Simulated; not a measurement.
**Molecular dynamics, with input and output: CH6AlN (part 2 of 2)**

Continued. System: CH6AlN. Method: RKS r2SCAN/6-31G*. The geometry comes from this level: PBE0-D4/def2-TZVP.

Geometry of the input (Å):
```
N  -0.7285  0.2661  -0.4771
C  0.7818  0.4523  -0.3906
Al 0.1499  -0.7946  0.9720
H  -1.0405  -0.1425  -1.3468
H  -1.2547  1.1103  -0.3008
H  1.0258  1.4909  -0.1821
H  1.2579  0.1310  -1.3135
H  0.1308  -2.3440  0.6209
H  -0.2339  -0.2158  2.4008
```

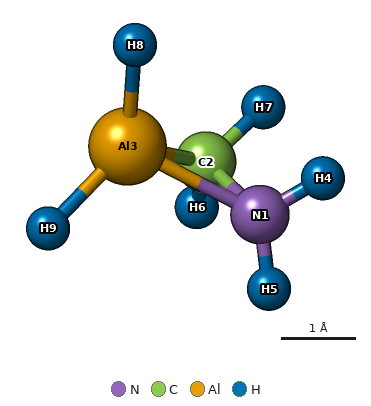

Figure 1. The geometry at step 13 of the log (ball-and-stick view, seen at a tilt; atoms are numbered from 1 in the order of the input).

Trajectory as extended XYZ, continued:
```
9
Properties=species:S:1:pos:R:3:forces:R:3 step=6 time_fs=12.0 energy=-9217.86537 temperature=287.0
N    -0.7203    0.2995   -0.4870   -0.9219   0.1945   0.1615
C     0.7795    0.4401   -0.4476   -1.4715  -0.2854   3.1078
Al    0.1446   -0.8175    1.0068    0.5457   1.1085  -1.6137
H    -1.1633   -0.1455   -1.2830    0.3355  -0.1525  -0.3181
H    -1.2003    1.2006   -0.3476    0.1863  -0.5663   0.0471
H     0.9344    1.4135   -0.0508    0.6319   1.0780  -0.0768
H     1.2823    0.2093   -1.3108    1.1443  -0.4912  -2.3029
H     0.4171   -2.2320    0.4694   -0.2741  -1.0091   0.0891
H    -0.3317   -0.1207    2.2862   -0.1762   0.1235   0.9059
9
Properties=species:S:1:pos:R:3:forces:R:3 step=7 time_fs=14.0 energy=-9217.85727 temperature=258.2
N    -0.7239    0.3063   -0.4880   -1.1975  -1.3680  -0.9532
C     0.7910    0.4403   -0.4399   -0.8442  -0.6868   0.7011
Al    0.1460   -0.8194    1.0086    0.4716   1.4074  -1.7231
H    -1.1732   -0.1451   -1.3218    0.9744   0.3452   0.8290
H    -1.2214    1.1765   -0.3685   -0.0813   0.3198   0.2755
H     0.9005    1.4307   -0.0389    0.8862   0.7355  -0.4517
H     1.2338    0.1697   -1.4041    0.2021   0.4368   0.2968
H     0.4167   -2.2128    0.4921   -0.1812  -1.4389  -0.0670
H    -0.3421   -0.1401    2.2773   -0.2303   0.2489   1.0927
9
Properties=species:S:1:pos:R:3:forces:R:3 step=8 time_fs=16.0 energy=-9217.84236 temperature=256.6
N    -0.7309    0.3094   -0.4916   -0.7253  -1.3681  -0.4431
C     0.7998    0.4384   -0.4299   -0.5575  -0.0168  -0.7378
Al    0.1481   -0.8193    1.0080    0.3269   1.1812  -1.4284
H    -1.1457   -0.1315   -1.3288    0.6824   0.0466   0.4296
H    -1.2457    1.1646   -0.3789   -0.1067   0.5647   0.3616
H     0.9004    1.4761   -0.0443    0.8072  -0.4252  -0.9169
H     1.1930    0.1467   -1.4862   -0.1413   0.9625   2.0417
H     0.4094   -2.2487    0.5123   -0.2258  -1.0048   0.0525
H    -0.3614   -0.1500    2.3103   -0.0600   0.0598   0.6408
9
Properties=species:S:1:pos:R:3:forces:R:3 step=9 time_fs=18.0 energy=-9217.94941 temperature=369.9
N    -0.7398    0.3087   -0.4964   -0.1531   0.1716   1.3396
C     0.8068    0.4363   -0.4223   -0.8064   0.6376  -0.7543
Al    0.1507   -0.8175    1.0053    0.1410   0.6129  -0.9636
H    -1.0921   -0.1160   -1.3193   -0.1655  -0.6886  -1.0661
H    -1.2741    1.1744   -0.3754    0.3430  -0.2098   0.2130
H     0.9313    1.5054   -0.0849    0.5827  -0.9557  -0.8549
H     1.1467    0.1606   -1.4902    0.1778   0.7511   1.8730
H     0.3934   -2.3232    0.5345   -0.3127  -0.1071   0.2652
H    -0.3829   -0.1576    2.3678    0.1932  -0.2119  -0.0519
9
Properties=species:S:1:pos:R:3:forces:R:3 step=10 time_fs=20.0 energy=-9218.06590 temperature=468.0
N    -0.7492    0.3084   -0.4976   -0.0117   0.1006   1.0475
C     0.8113    0.4363   -0.4171   -1.4513   0.8663   0.8290
Al    0.1535   -0.8148    1.0012   -0.0372   0.0805  -0.5383
H    -1.0447   -0.1269   -1.3507   -0.2129  -0.2555  -0.5292
H    -1.2893    1.1761   -0.3638    0.4105  -0.4860   0.0177
H     0.9846    1.4981   -0.1583    0.3285  -0.4446  -0.2725
H     1.1071    0.2033   -1.4224    0.9325  -0.1433  -0.3435
H     0.3654   -2.4019    0.5669   -0.3311   0.6435   0.3659
H    -0.3972   -0.1734    2.4235    0.3726  -0.3614  -0.5764
9
Properties=species:S:1:pos:R:3:forces:R:3 step=11 time_fs=22.0 energy=-9217.93140 temperature=377.8
N    -0.7587    0.3085   -0.4958    0.5053  -1.2651  -0.5167
C     0.8110    0.4391   -0.4092   -1.9448   0.5093   2.2947
Al    0.1562   -0.8120    0.9964   -0.1646  -0.2942  -0.2172
H    -1.0053   -0.1476   -1.4025   -0.0369   0.6703   1.0355
H    -1.2889    1.1592   -0.3515   -0.0679   0.1240  -0.0497
H     1.0506    1.4737   -0.2423    0.1196   0.6484   0.4477
H     1.1032    0.2406   -1.3677    1.4305  -1.0789  -2.5161
H     0.3247   -2.4562    0.6135   -0.2705   1.0365   0.3241
H    -0.3971   -0.2030    2.4572    0.4294  -0.3504  -0.8023
9
Properties=species:S:1:pos:R:3:forces:R:3 step=12 time_fs=24.0 energy=-9218.00176 temperature=417.8
N    -0.7668    0.3050   -0.4955    1.2009  -1.3944  -0.6035
C     0.8046    0.4435   -0.3939   -0.5644   0.1107  -0.6749
Al    0.1587   -0.8097    0.9912   -0.2355  -0.5353   0.0128
H    -0.9673   -0.1427   -1.4146   -0.2826   0.6964   0.9990
H    -1.2911    1.1470   -0.3410   -0.3360   0.4571  -0.0770
H     1.1213    1.4741   -0.3094   -0.2776   0.6001   0.7398
H     1.1541    0.2366   -1.4092    0.2897  -0.8026   0.1474
H     0.2735   -2.4708    0.6725   -0.1590   1.0676   0.1739
H    -0.3806   -0.2462    2.4602    0.3644  -0.1997  -0.7175
9
Properties=species:S:1:pos:R:3:forces:R:3 step=13 time_fs=26.0 energy=-9217.94247 temperature=370.5
N    -0.7716    0.2977   -0.4969    1.3472   0.3278   1.1175
C     0.7963    0.4483   -0.3807    0.8928   0.5818  -2.4339
Al    0.1608   -0.8080    0.9860   -0.2189  -0.5385   0.0447
H    -0.9401   -0.1110   -1.3885   -0.7179  -0.1688  -0.7954
H    -1.3062    1.1522   -0.3335    0.0759  -0.2012  -0.1880
H     1.1816    1.4975   -0.3482   -0.8652  -0.3925   0.7501
H     1.2163    0.2019   -1.4452   -0.6728  -0.3968   1.8686
H     0.2161   -2.4445    0.7384   -0.0290   0.7174  -0.0525
H    -0.3501   -0.2971    2.4357    0.1880   0.0708  -0.3111
9
Properties=species:S:1:pos:R:3:forces:R:3 step=14 time_fs=28.0 energy=-9217.92769 temperature=363.5
N    -0.7726    0.2913   -0.4951    1.1916   0.9224   1.2818
C     0.7908    0.4550   -0.3753    1.3399   0.5824  -2.3127
Al    0.1627   -0.8072    0.9809   -0.1051  -0.1611  -0.1727
H    -0.9402   -0.0858   -1.3928   -0.7274  -0.3889  -1.1568
H    -1.3184    1.1498   -0.3332    0.3201  -0.4636  -0.1496
H     1.2088    1.5059   -0.3584   -1.0995  -0.6925   0.6886
H     1.2528    0.1518   -1.4097   -0.9405  -0.1826   1.7878
H     0.1574   -2.3907    0.8024    0.0805  -0.0234  -0.3141
H    -0.3123   -0.3454    2.3993   -0.0597   0.4073   0.3476
9
Properties=species:S:1:pos:R:3:forces:R:3 step=15 time_fs=30.0 energy=-9218.01511 temperature=434.2
N    -0.7704    0.2874   -0.4898    0.9531  -0.3126  -1.0598
C     0.7897    0.4636   -0.3774    0.3968   0.0199  -0.5556
Al    0.1644   -0.8066    0.9755    0.0022   0.4915  -0.3540
H    -0.9683   -0.0754   -1.4415   -0.1889   0.2832   0.8448
H    -1.3183    1.1297   -0.3386    0.0847   0.1152   0.0924
H     1.1940    1.4878   -0.3422   -0.7708   0.0218   0.5449
H     1.2533    0.0946   -1.3055   -0.3602  -0.3911   0.1259
H     0.1016   -2.3376    0.8546    0.1310  -0.8916  -0.5339
H    -0.2767   -0.3783    2.3760   -0.2479   0.6637   0.8953
9
Properties=species:S:1:pos:R:3:forces:R:3 step=16 time_fs=32.0 energy=-9217.91927 temperature=377.0
N    -0.7656    0.2827   -0.4875    0.7608  -0.7555  -1.8139
C     0.7898    0.4722   -0.3813   -1.3531  -0.4250   1.7150
Al    0.1661   -0.8052    0.9696   -0.0911   0.8489  -0.0172
H    -1.0037   -0.0541   -1.4580    0.1636   0.2911   1.3423
H    -1.3151    1.1138   -0.3404   -0.0486   0.5126   0.3334
H     1.1496    1.4705   -0.3051   -0.1222   1.0602   0.2993
H     1.2401    0.0222   -1.1962    0.7759  -0.9972  -2.0500
H     0.0507   -2.3185    0.8864    0.1484  -1.2075  -0.6354
H    -0.2505   -0.3858    2.3870   -0.2337   0.6724   0.8265
9
Properties=species:S:1:pos:R:3:forces:R:3 step=17 time_fs=34.0 energy=-9218.02138 temperature=435.9
N    -0.7586    0.2758   -0.4901    0.3325   0.3292  -0.4231
C     0.7856    0.4795   -0.3796   -0.8008  -1.2634   0.5851
Al    0.1677   -0.8027    0.9637   -0.3971   0.5039   0.7877
H    -1.0329   -0.0215   -1.4230    0.0590  -0.3154  -0.0618
H    -1.3136    1.1176   -0.3295    0.3295   0.0146   0.4021
H     1.1003    1.4938   -0.2564    0.1428   0.6306  -0.1175
H     1.2565   -0.0886   -1.1652    0.1952   0.3055  -0.7608
H     0.0053   -2.3457    0.8940    0.2130  -0.6593  -0.6162
H    -0.2332   -0.3675    2.4298   -0.0742   0.4543   0.2045
9
Properties=species:S:1:pos:R:3:forces:R:3 step=18 time_fs=36.0 energy=-9217.86765 temperature=308.9
N    -0.7508    0.2698   -0.4939    0.1599   1.1852   1.1029
C     0.7788    0.4828   -0.3761    0.2844  -1.3437  -0.5512
Al    0.1687   -0.7994    0.9588   -0.7015  -0.1360   1.5248
H    -1.0600   -0.0010   -1.3902   -0.2304  -0.7721  -1.4738
H    -1.2995    1.1220   -0.3032    0.5269  -0.3777   0.3554
H     1.0563    1.5413   -0.2120    0.1286  -0.7376  -0.5725
H     1.2805   -0.1881   -1.1632   -0.5516   1.8198   0.5879
H    -0.0320   -2.3983    0.8780    0.3148   0.1846  -0.5209
H    -0.2186   -0.3318    2.4805    0.0690   0.1774  -0.4525
9
Properties=species:S:1:pos:R:3:forces:R:3 step=19 time_fs=38.0 energy=-9217.78176 temperature=216.9
N    -0.7424    0.2671   -0.4947   -0.3548   0.2838  -0.3127
C     0.7728    0.4818   -0.3743    0.4791  -1.0132  -0.5559
Al    0.1687   -0.7963    0.9562   -0.8776  -0.6249   1.9130
H    -1.0960   -0.0100   -1.4139    0.3209  -0.1633   0.0826
H    -1.2652    1.1119   -0.2631    0.1677  -0.0782   0.2761
H     1.0171    1.5608   -0.1894    0.2728  -1.2080  -0.7550
H     1.2835   -0.2181   -1.1387   -0.5252   2.0644   0.5775
H    -0.0574   -2.4439    0.8419    0.3923   0.7854  -0.3877
H    -0.2014   -0.2891    2.5141    0.1248  -0.0459  -0.8379
9
Properties=species:S:1:pos:R:3:forces:R:3 step=20 time_fs=40.0 energy=-9217.84607 temperature=273.0
N    -0.7350    0.2652   -0.4963   -0.5649  -0.5836  -1.1868
C     0.7684    0.4775   -0.3743   -0.3016  -0.5846   0.3979
Al    0.1675   -0.7941    0.9562   -0.8956  -0.8437   1.9127
H    -1.1198   -0.0253   -1.4345    0.6742   0.3601   1.1600
H    -1.2243    1.0987   -0.2123   -0.3013   0.2944   0.1467
H     0.9883    1.5339   -0.1957    0.5440  -0.3803  -0.5654
H     1.2662   -0.1691   -1.0919    0.3338   0.9008  -0.7156
H    -0.0679   -2.4597    0.7908    0.4150   1.0142  -0.2453
H    -0.1793   -0.2480    2.5156    0.0965  -0.1773  -0.9039
```

Summary:

```json
{"quantity": "outcome", "value": "finished"}
{"quantity": "mean temperature over the second half", "value": "368 K"}
{"quantity": "trajectory", "value": "20 steps, 40 fs"}
{"quantity": "ensemble", "value": "nvt_nose_hoover"}
{"quantity": "temperature in the input", "value": "700 K"}
{"quantity": "time step", "value": "2 fs"}
{"quantity": "potential energy (last step)", "value": "−9217.8461 eV"}
{"quantity": "SCF solution under orbital rotations (last step)", "value": "stable"}
{"quantity": "largest force (length of the vector) (last step)", "value": "2.274 eV/Å"}
{"quantity": "dipole moment (last step)", "value": "4.16 D"}
{"quantity": "hardware", "value": "2 threads of INTEL XEON PLATINUM @ 2.30GHz, 23 GiB of memory available, shared host"}
{"quantity": "wall time", "value": "17 s (CPU time 31 s)"}
{"quantity": "peak memory", "value": "0.36 GiB"}
```

So short a trajectory is not equilibrated. The mean temperature stays far from the 700 K of the thermostat over the second half: the run isn't equilibrated.

Hardware: 2 threads of Intel Xeon Platinum 8581C. The machine was shared, and the program was a development build.
